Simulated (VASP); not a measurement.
# Mesh, vacuum, cutoff and functional for Cr(110), part 2 of 6

Wanted: the error that each setting leaves in the work function or ionisation potential of Cr(110).

VASP 6.6.1, plane waves and PAW; the level of theory is named at each step.

So far, highest filled level below the vacuum (eV): step 2 (the base run) 5.01.

### Step 3. Another mesh, mesh points along a 4, k-mesh 4×4×1

Level of this step: PBEsol, spin-polarised from a ferromagnetic start; plane waves and PAW (Cr) (VASP).

The mesh decides how well the Fermi level or the band edge is found.

Contents of INCAR:

```
SYSTEM = Cr
PREC = Normal
ENCUT = 350
EDIFF = 1E-06
NELM = 120
ISMEAR = 1
SIGMA = 0.1
LREAL = .FALSE.
ALGO = Normal
GGA = PS
NBANDS = 44
ISPIN = 2
MAGMOM = 3 3 3 3 3 3 3
LASPH = .TRUE.
LMAXMIX = 4
LORBIT = 11
LWAVE = .FALSE.
LCHARG = .FALSE.
KPAR = 2
NCORE = 2
IDIPOL = 3
LDIPOL = .TRUE.
DIPOL = 0.5 0.5 0.5
LVHAR = .TRUE.
LVACPOTAV = .TRUE.
```

Contents of POSCAR:

```
Cr
1.0
    2.0364675298     -1.4400000000      0.0000000000
    2.0364675298      1.4400000000      0.0000000000
    0.0000000000      0.0000000000     30.2188051789
Cr
7
Direct
    0.0000000000      0.0000000000      0.2978277912
    0.5000000000      0.5000000000      0.3652185275
    0.0000000000      0.0000000000      0.4326092637
    0.5000000000      0.5000000000      0.5000000000
    0.0000000000      0.0000000000      0.5673907363
    0.5000000000      0.5000000000      0.6347814725
    0.0000000000      0.0000000000      0.7021722088
```

Contents of KPOINTS:

```
Automatic mesh
0
Gamma
4 4 1
0 0 0
```

Potentials, in the order of the species: Cr (PBE family, release 64).

Run with:

```console
> mpirun -np 4 vasp_std
```

Output:

```text
[banner, memory and clock lines left out]
running    4 mpi-ranks, on    1 nodes
 distrk:  each k-point on    2 cores,    2 groups
 distr:  one band on    2 cores,    1 groups

 POSCAR found type information on POSCAR Cr
 POSCAR found :  1 types and       7 ions
 [... a notice as in an earlier step ...]

 LDA part: xc-table for (Slater+PW92), standard interpolation
 POSCAR, INCAR and KPOINTS ok, starting setup
 FFT: planning ... GRIDC
 FFT: planning ... GRID_SOFT
 FFT: planning ... GRID
 WAVECAR not read
 entering main loop
       N       E                     dE             d eps       ncg     rms          rms(c)
DAV:   1     0.298442809856E+03    0.29844E+03   -0.12428E+04  1232   0.733E+02
DAV:   2    -0.467736263948E+02   -0.34522E+03   -0.31112E+03  1232   0.215E+02
DAV:   3    -0.716704245804E+02   -0.24897E+02   -0.21579E+02  1308   0.829E+01
DAV:   4    -0.727121643310E+02   -0.10417E+01   -0.98507E+00  1352   0.195E+01
DAV:   5    -0.727362533561E+02   -0.24089E-01   -0.24052E-01  1428   0.266E+00    0.387E+01
DAV:   6    -0.176603439779E+03   -0.10387E+03   -0.19510E+02  2112   0.154E+02    0.990E+01
DAV:   7    -0.554265060955E+02    0.12118E+03   -0.13325E+02  1944   0.831E+01    0.277E+01
DAV:   8    -0.109417835354E+03   -0.53991E+02   -0.99111E+01  2080   0.118E+02    0.738E+01
DAV:   9    -0.646886995681E+02    0.44729E+02   -0.43642E+01  1848   0.642E+01    0.331E+01
DAV:  10    -0.583900140901E+02    0.62987E+01   -0.31996E+01  2132   0.494E+01    0.202E+01
DAV:  11    -0.574041486684E+02    0.98587E+00   -0.93815E+00  1840   0.207E+01    0.153E+01
DAV:  12    -0.564906993110E+02    0.91345E+00   -0.28124E+00  1504   0.128E+01    0.142E+01
DAV:  13    -0.563983876597E+02    0.92312E-01   -0.16826E-01  1512   0.440E+00    0.138E+01
DAV:  14    -0.564974411003E+02   -0.99053E-01   -0.31754E-02  1404   0.165E+00    0.140E+01
DAV:  15    -0.573818666079E+02   -0.88443E+00   -0.25442E-01  1832   0.478E+00    0.137E+01
DAV:  16    -0.596921484891E+02   -0.23103E+01   -0.19102E+00  1756   0.164E+01    0.109E+01
DAV:  17    -0.599577180094E+02   -0.26557E+00   -0.61251E-01  1724   0.634E+00    0.115E+01
DAV:  18    -0.589545113509E+02    0.10032E+01   -0.63607E-01  1420   0.424E+00    0.143E+01
DAV:  19    -0.579631467932E+02    0.99136E+00   -0.37257E-01  1532   0.617E+00    0.103E+01
DAV:  20    -0.596293560633E+02   -0.16662E+01   -0.49916E-01  1436   0.502E+00    0.957E+00
DAV:  21    -0.608148115612E+02   -0.11855E+01   -0.90324E-01  1700   0.619E+00    0.616E+00
DAV:  22    -0.610350980859E+02   -0.22029E+00   -0.15511E-01  1484   0.269E+00    0.555E+00
DAV:  23    -0.620264274456E+02   -0.99133E+00   -0.23177E-01  1816   0.267E+00    0.410E+00
DAV:  24    -0.638169964904E+02   -0.17906E+01   -0.60512E-01  1536   0.412E+00    0.294E+00
DAV:  25    -0.647939676250E+02   -0.97697E+00   -0.30418E-01  1376   0.245E+00    0.197E+00
DAV:  26    -0.654128416047E+02   -0.61887E+00   -0.16194E-01  1444   0.180E+00    0.244E+00
DAV:  27    -0.654348949669E+02   -0.22053E-01   -0.15233E-02  1624   0.899E-01    0.236E+00
DAV:  28    -0.660207653929E+02   -0.58587E+00   -0.20332E-01  1744   0.243E+00    0.259E+00
DAV:  29    -0.657222080985E+02    0.29856E+00   -0.23009E-02  1376   0.827E-01    0.262E+00
DAV:  30    -0.655433941362E+02    0.17881E+00   -0.31676E-03  1524   0.393E-01    0.260E+00
[...]
DAV:  51    -0.684227544791E+02   -0.10675E-02   -0.87756E-04  1736   0.233E-01    0.105E-01
DAV:  52    -0.684229005242E+02   -0.14605E-03   -0.15598E-04  1720   0.983E-02    0.964E-02
DAV:  53    -0.684228039624E+02    0.96562E-04   -0.39103E-04  1812   0.148E-01    0.716E-02
DAV:  54    -0.684228525394E+02   -0.48577E-04   -0.62177E-05  1624   0.678E-02    0.415E-02
DAV:  55    -0.684228739550E+02   -0.21416E-04   -0.29626E-05  1836   0.393E-02    0.264E-02
DAV:  56    -0.684227806819E+02    0.93273E-04   -0.15564E-05  1692   0.339E-02    0.187E-02
DAV:  57    -0.684228567975E+02   -0.76116E-04   -0.87937E-06  1396   0.213E-02    0.650E-03
DAV:  58    -0.684229041014E+02   -0.47304E-04   -0.24842E-06  1152   0.115E-02    0.440E-03
DAV:  59    -0.684229115100E+02   -0.74085E-05   -0.20799E-06  1024   0.112E-02    0.515E-03
DAV:  60    -0.684229160750E+02   -0.45651E-05   -0.15986E-06  1072   0.685E-03    0.770E-03
DAV:  61    -0.684229182962E+02   -0.22212E-05   -0.12207E-06   872   0.105E-02    0.252E-03
DAV:  62    -0.684229191759E+02   -0.87969E-06   -0.26218E-07   768   0.285E-03
 [... a notice as in an earlier step ...]

   1 F= -.68422919E+02 E0= -.68422528E+02  d E =-.117270E-02  mag=    -0.0013
```

Run time: 42 s. Hardware: 4 MPI ranks of AMD EPYC 9R45, shared host; peak memory 0.58 GiB.

From OUTCAR (step 3):

```text
The static configuration has the point symmetry D_2h.

 Found      7 irreducible k-points:

   k-points           NKPTS =      7   k-points in BZ     NKDIM =      7   number of bands    NBANDS=     44

   NELECT =      42.0000    total number of electrons

 E-fermi :   0.9749

 spin component 1
 k-point     1 :       0.0000    0.0000    0.0000
  band No.  band energies     occupation
    ...
     18       0.0532      1.00000
     19       0.0760      1.00000
     20       0.1966      1.00000
     21       0.5029      1.00000
     22       0.5367      1.00000
     23       1.1023     -0.03512
     24       1.2288     -0.00097
     25       1.6997     -0.00000
     26       1.7121     -0.00000
     27       1.7746     -0.00000
    ...

 k-point     2 :       0.2500    0.0000    0.0000
  band No.  band energies     occupation
    ...
     17      -0.3821      1.00000
     18      -0.3044      1.00000
     19      -0.2647      1.00000
     20      -0.0676      1.00000
     21      -0.0611      1.00000
     22       1.2967     -0.00003
     23       1.3002     -0.00002
     24       1.6117     -0.00000
     25       1.6231     -0.00000
     26       1.6818     -0.00000
    ...

 k-point     3 :       0.5000    0.0000    0.0000
  band No.  band energies     occupation
    ...
     14      -1.1404      1.00000
     15      -0.4461      1.00000
     16      -0.2163      1.00000
     17       0.0976      1.00000
     18       0.6363      1.00001
     19       1.0116      0.21188
     20       1.6393     -0.00000
     21       1.8319     -0.00000
     22       1.8744     -0.00000
     23       1.9131     -0.00000
    ...

 k-point     4 :       0.2500    0.2500    0.0000
  band No.  band energies     occupation
    ...
     19       0.5146      1.00000
     20       0.5783      1.00000
     21       0.6162      1.00000
     22       0.6521      1.00002
     23       0.6792      1.00012
     24       0.9962      0.32435
     25       1.1220     -0.02894
     26       1.2227     -0.00128
     27       1.3115     -0.00001
     28       1.3267     -0.00000
    ...

  Total       -9.2997072    -13.6536492    -13.1473870      0.0000000      0.0000000      0.0000000
  in kB      -84.0683635   -123.4275348   -118.8509787      0.0000000      0.0000000      0.0000000
  external PRESSURE =    -108.7822923 kB  Pullay stress =       0.0000000 kB

 POSITION                                       TOTAL-FORCE (eV/Angst)
 -----------------------------------------------------------------------------------
      0.00000      0.00000      9.00000        -0.000000      0.000000      1.458266
      2.03647      0.00000     11.03647        -0.000000      0.000000     -0.507726
      0.00000      0.00000     13.07294         0.000000      0.000000     -0.149210
      2.03647      0.00000     15.10940         0.000000      0.000000      0.000000
      0.00000      0.00000     17.14587         0.000000      0.000000      0.149210
      2.03647      0.00000     19.18234         0.000000      0.000000      0.507726
      0.00000      0.00000     21.21881         0.000000      0.000000     -1.458266
 -----------------------------------------------------------------------------------
    total drift:                                0.000000      0.000000      0.000000

  FREE ENERGIE OF THE ION-ELECTRON SYSTEM (eV)
  ---------------------------------------------------
  free  energy   TOTEN  =       -68.4229191759 eV

  energy  without entropy=      -68.4217464736  energy(sigma->0) =      -68.42252828

 vacuum level on the upper side and lower side of the slab         5.666         5.666

 total charge
# of ion       s       p       d       tot
------------------------------------------
    1        0.522   0.498   4.335   5.355
    2        0.540   0.671   4.402   5.612
    3        0.540   0.677   4.403   5.619
    4        0.541   0.670   4.406   5.616
    5        0.540   0.677   4.403   5.619
    6        0.540   0.671   4.402   5.612
    7        0.522   0.498   4.335   5.355
--------------------------------------------------
tot          3.742   4.360  30.686  38.789

 magnetization (x)
# of ion       s       p       d       tot
------------------------------------------
    1       -0.000   0.000  -0.001  -0.001
    2        0.000  -0.000   0.000   0.000
    3        0.000  -0.000   0.000   0.000
    4       -0.000  -0.000  -0.000  -0.000
    5        0.000  -0.000   0.000   0.000
    6        0.000  -0.000   0.000   0.000
    7       -0.000   0.000  -0.001  -0.001
--------------------------------------------------
tot         -0.000  -0.000  -0.001  -0.001

[... 7 parts as in an earlier step ...]

[... 10 further parts left out ...]
```

This step gave:

```
electronic cycles                          : 62
free energy (TOTEN)                        : -68.4229 eV
energy at zero smearing                    : -68.4225 eV
Fermi energy                               : 0.9749 eV
vacuum levels                              : 5.666, 5.666 eV
work functions of the upper and lower face : 4.691, 4.691 eV
highest filled level below the vacuum      : 4.691 eV
```

Force by atom:

| atom | x (eV/Å) | y (eV/Å) | z (eV/Å) | size |
| --- | --- | --- | --- | --- |
| Cr1 | 0.00 | 0.00 | 1.46 | 1.46 |
| Cr2 | 0.00 | 0.00 | -0.51 | 0.51 |
| Cr3 | 0.00 | 0.00 | -0.15 | 0.15 |
| Cr4 | 0.00 | 0.00 | 0.00 | 0.00 |
| Cr5 | 0.00 | 0.00 | 0.15 | 0.15 |
| Cr6 | 0.00 | 0.00 | 0.51 | 0.51 |
| Cr7 | 0.00 | 0.00 | -1.46 | 1.46 |

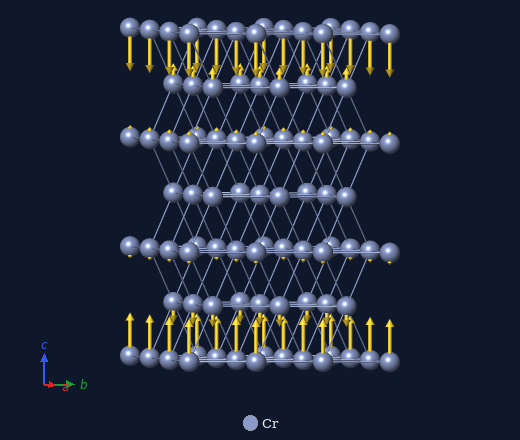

Force as arrows, the longest 1.46 eV/Å. 3×3×1 cells are drawn. Some periodic images of atoms are drawn too.

Against the base run its depth below the vacuum changes by -0.32 eV and the energy by +7.7 meV an atom.

### Step 4. Another mesh, mesh points along a 7, k-mesh 7×7×1

INCAR, as its differences from that of step 3:

```diff
@@ -18,4 +18,3 @@
 LCHARG = .FALSE.
-KPAR = 2
-NCORE = 2
+KPAR = 4
 IDIPOL = 3
```

POSCAR is that of step 3.

Contents of KPOINTS:

```
Automatic mesh
0
Gamma
7 7 1
0 0 0
```

Run with:

```console
> mpirun -np 4 vasp_std
```

Output:

```text
[banner, memory and clock lines left out]
running    4 mpi-ranks, on    1 nodes
[...]
[... a notice as in an earlier step ...]

 LDA part: xc-table for (Slater+PW92), standard interpolation
 POSCAR, INCAR and KPOINTS ok, starting setup
[...]
entering main loop
       N       E                     dE             d eps       ncg     rms          rms(c)
DAV:   1     0.297031366510E+03    0.29703E+03   -0.12568E+04  2816   0.734E+02
DAV:   2    -0.470293150638E+02   -0.34406E+03   -0.30987E+03  2820   0.215E+02
DAV:   3    -0.718633132081E+02   -0.24834E+02   -0.21548E+02  3000   0.827E+01
DAV:   4    -0.729306788124E+02   -0.10674E+01   -0.10064E+01  3104   0.197E+01
[...]
DAV:  57    -0.684708942512E+02   -0.73231E-04   -0.70991E-05  4248   0.651E-02    0.225E-02
DAV:  58    -0.684709093048E+02   -0.15054E-04   -0.32844E-05  4476   0.426E-02    0.837E-03
DAV:  59    -0.684709094150E+02   -0.11022E-06   -0.97555E-06  3368   0.207E-02
 [... a notice as in an earlier step ...]

   1 F= -.68470909E+02 E0= -.68471768E+02  d E =0.257658E-02  mag=     0.0040
```

Wall time 68 s (4 MPI ranks); peak memory 0.89 GiB.

From OUTCAR (step 4):

```text
  Total      -12.3189440    -13.6132527    -10.1604735      0.0000000      0.0000000      0.0000000
  in kB     -111.3619427   -123.0623553    -91.8495987      0.0000000      0.0000000      0.0000000
  external PRESSURE =    -108.7579656 kB  Pullay stress =       0.0000000 kB

 POSITION                                       TOTAL-FORCE (eV/Angst)
 -----------------------------------------------------------------------------------
      0.00000      0.00000      9.00000         0.000000      0.000000      1.133170
      2.03647      0.00000     11.03647        -0.000000      0.000000     -0.493532
      0.00000      0.00000     13.07294         0.000000      0.000000      0.059747
      2.03647      0.00000     15.10940         0.000000      0.000000      0.000000
      0.00000      0.00000     17.14587         0.000000      0.000000     -0.059747
      2.03647      0.00000     19.18234        -0.000000      0.000000      0.493532
      0.00000      0.00000     21.21881        -0.000000      0.000000     -1.133170
 -----------------------------------------------------------------------------------
    total drift:                                0.000000     -0.000000      0.000000

  FREE ENERGIE OF THE ION-ELECTRON SYSTEM (eV)
  ---------------------------------------------------
  free  energy   TOTEN  =       -68.4709094150 eV

  energy  without entropy=      -68.4734859943  energy(sigma->0) =      -68.47176827

 magnetization (x)
# of ion       s       p       d       tot
------------------------------------------
    1        0.000   0.000   0.000   0.001
    2       -0.000  -0.000  -0.000  -0.000
    3       -0.000  -0.000  -0.000  -0.000
    4        0.000   0.000   0.000   0.000
    5       -0.000  -0.000  -0.000  -0.000
    6       -0.000  -0.000  -0.000  -0.000
    7        0.000   0.000   0.000   0.001
--------------------------------------------------
tot          0.000   0.000   0.001   0.001

[... 1 part as in an earlier step ...]

[... 2 further parts left out ...]
[key lines of the parts left out:]
E-fermi :   0.7928
```

Against the base run its depth below the vacuum changes by -0.04 eV and the energy by +0.6 meV an atom.

### Step 5. Another mesh, mesh points along a 16, k-mesh 16×16×1

INCAR is that of step 4.

POSCAR is that of step 4.

Contents of KPOINTS:

```
Automatic mesh
0
Gamma
16 16 1
0 0 0
```

Run with:

```console
> mpirun -np 4 vasp_std
```

Output:

```text
[... set-up lines as in an earlier step ...]
 entering main loop
       N       E                     dE             d eps       ncg     rms          rms(c)
DAV:   1     0.298052243841E+03    0.29805E+03   -0.12527E+04 12880   0.734E+02
DAV:   2    -0.473045274350E+02   -0.34536E+03   -0.31230E+03 12852   0.215E+02
DAV:   3    -0.718748529661E+02   -0.24570E+02   -0.21308E+02 13868   0.823E+01
DAV:   4    -0.729323418310E+02   -0.10575E+01   -0.10006E+01 13920   0.197E+01
[...]
DAV:  53    -0.684947081766E+02   -0.32154E-05   -0.65993E-07  8280   0.698E-03    0.817E-04
DAV:  54    -0.684947096832E+02   -0.15066E-05   -0.12631E-07  7692   0.164E-03    0.870E-04
DAV:  55    -0.684947099065E+02   -0.22330E-06   -0.50704E-08  7484   0.180E-03
 [... a notice as in an earlier step ...]

   1 F= -.68494710E+02 E0= -.68493370E+02  d E =-.401907E-02  mag=    -0.0002
```

Wall time 3.9 min (4 MPI ranks); peak memory 1.8 GiB.

OUTCAR, selected parts (step 5):

```text
  Total      -13.3050263    -12.7329474    -10.5034848      0.0000000      0.0000000      0.0000000
  in kB     -120.2760212   -115.1044885    -94.9503848      0.0000000      0.0000000      0.0000000
  external PRESSURE =    -110.1102982 kB  Pullay stress =       0.0000000 kB

 POSITION                                       TOTAL-FORCE (eV/Angst)
 -----------------------------------------------------------------------------------
      0.00000      0.00000      9.00000        -0.000000      0.000000      1.148413
      2.03647      0.00000     11.03647         0.000000      0.000000     -0.446078
      0.00000      0.00000     13.07294        -0.000000      0.000000      0.007474
      2.03647      0.00000     15.10940        -0.000000      0.000000      0.000000
      0.00000      0.00000     17.14587        -0.000000      0.000000     -0.007474
      2.03647      0.00000     19.18234         0.000000      0.000000      0.446078
      0.00000      0.00000     21.21881         0.000000      0.000000     -1.148413
 -----------------------------------------------------------------------------------
    total drift:                                0.000000     -0.000000      0.000000

  FREE ENERGIE OF THE ION-ELECTRON SYSTEM (eV)
  ---------------------------------------------------
  free  energy   TOTEN  =       -68.4947099065 eV

  energy  without entropy=      -68.4906908355  energy(sigma->0) =      -68.49337022

 magnetization (x)
# of ion       s       p       d       tot
------------------------------------------
    1        0.000   0.000   0.000   0.000
    2       -0.000  -0.000   0.000   0.000
    3       -0.000  -0.000   0.000   0.000
    4       -0.000  -0.000   0.000   0.000
    5       -0.000  -0.000   0.000   0.000
    6       -0.000  -0.000   0.000   0.000
    7        0.000   0.000   0.000   0.000
--------------------------------------------------
tot          0.000   0.000   0.000   0.000

[... 1 part as in an earlier step ...]

[... 2 further parts left out ...]
[key lines of the parts left out:]
E-fermi :   0.8203
```

Against the base run its depth below the vacuum changes by -0.06 eV and the energy by -2.4 meV an atom.

### Step 6. Comparing the runs

Times are for 4 MPI ranks of AMD EPYC 9R45, shared host. The series side by side:

| no. | mesh points along a | highest filled level below the vacuum (eV) | energy at zero smearing less the lowest (eV) | time | memory (GiB) |
| --- | --- | --- | --- | --- | --- |
| 1 | 4 | 4.691 | 0.07084 | 42 s | 0.58 |
| 2 | 7 | 4.974 | 0.02160 | 68 s | 0.89 |
| 3 | 16 | 4.954 | 0 | 3.9 min | 1.8 |

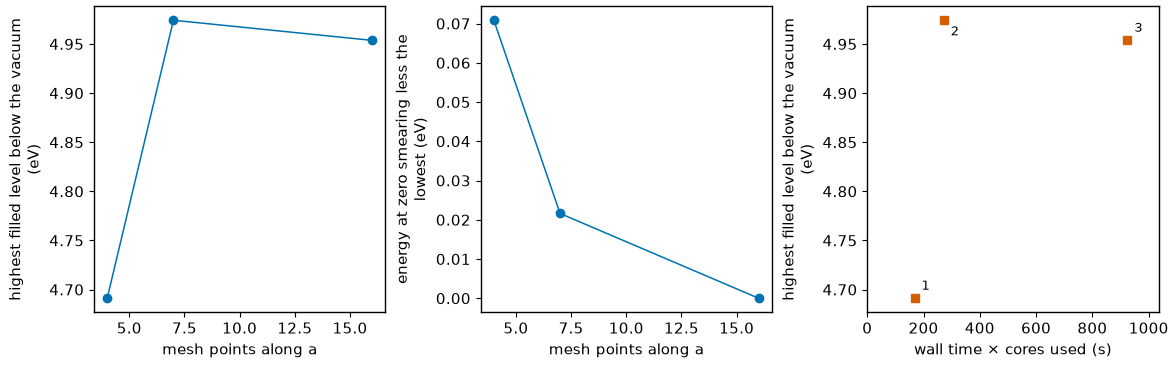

The series as plots; the last panel sets the first result against cost, with the runs numbered as in the table.

[end of part 2 of 6]

[Lines on the potential files, build, host, timing and source positions are cut from VASP's logs without a mark.]

[Logs are printed without paths, hosts, clocks, repeated set-up lines and the standing remarks that a program may print on its own settings, such as how far it seeks lower states.]

[Hosts, paths, dates, database ids (printed as entryN), source tags and the programs' standing remarks are cut or masked in the printed files.]

[Runs that stopped without an error message from VASP are left out.]

[In band tables of VASP the shares of atoms and orbitals are scaled to a sum of 1 inside the atoms' spheres.]
